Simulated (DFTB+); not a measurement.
**Optimise calculation, with input and output: C2N2Zn**

System: C2N2Zn (Zn(CN)2).
Method: DFTB2, R-SCC (DFTB+ 25.1).

The geometry comes from this level: GFN2-xTB.

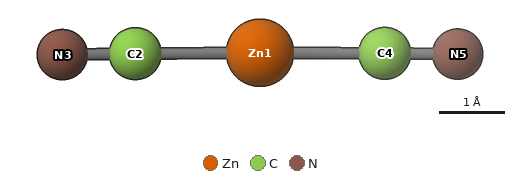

Fig. 1: The structure as given in the input (ball-and-stick view, seen on its broad side; atoms are numbered from 1 in the order of the input). Sticks mark near contacts. Bond lengths as drawn: C–N 1.14 Å and C–Zn 1.95 Å.

What the run reported:

- outcome: refused by the program
- hardware: 1 thread of Intel Xeon (Granite Rapids), 128 GiB of memory available, shared host

What went wrong:

The program refused the input.

The input (dftb_in.hsd):
```
Geometry {
  TypeNames {
    "Zn" "C" "N"
  }
  TypesAndCoordinates {
    1 0.017574 0.021562 -0.000416
    2 0.011168 0.022261 3.690012
    3 -0.010299 0.021354 5.848835
    2 -0.001209 -0.016800 -3.689974
    3 -0.017234 -0.048377 -5.848457
  }
}
Driver = GeometryOptimisation {
  Optimiser = Rational {}
  MaxSteps = 300
  Convergence {
    GradElem = 3e-05
  }
  AppendGeometries = Yes
}
Hamiltonian = DFTB {
  SCC = Yes
  SlaterKosterFiles = Type2FileNames {
    Prefix = "slakos/"
    Separator = ""
    Suffix = ".spl"
    LowerCaseTypeName = Yes
  }
  MaxAngularMomentum {
    Zn = "d"
    C = "p"
    N = "p"
  }
  SCCTolerance = 1e-08
  Filling = Fermi {
    Temperature [K] = 300
  }
}
Analysis {
  PrintForces = Yes
}
Options {
  WriteResultsTag = Yes
}
InputVersion = 25.1
```

Launched with:
```bash
dftb+ > run.log
```

Output:
```
|  DFTB+ development version (commit: a23bfb2)

Reading input file 'dftb_in.hsd'
Parser version: 14

--------------------------------------------------------------------------------
ERROR!
-> SK file with generated name 'slakos/znzn.spl' not found.
   (search path(s): '.').
Path: dftbplusinput/Hamiltonian/DFTB/SlaterKosterFiles/Type2FileNames
Line: 23-28 (File: dftb_in.hsd)

ERROR STOP
```

Timing: the DFTB+ run behind this (5 atoms in its input) lasted 0.04 s of wall time on one thread of Intel Xeon 6975P-C (Granite Rapids). The machine was shared, so the time is rough.
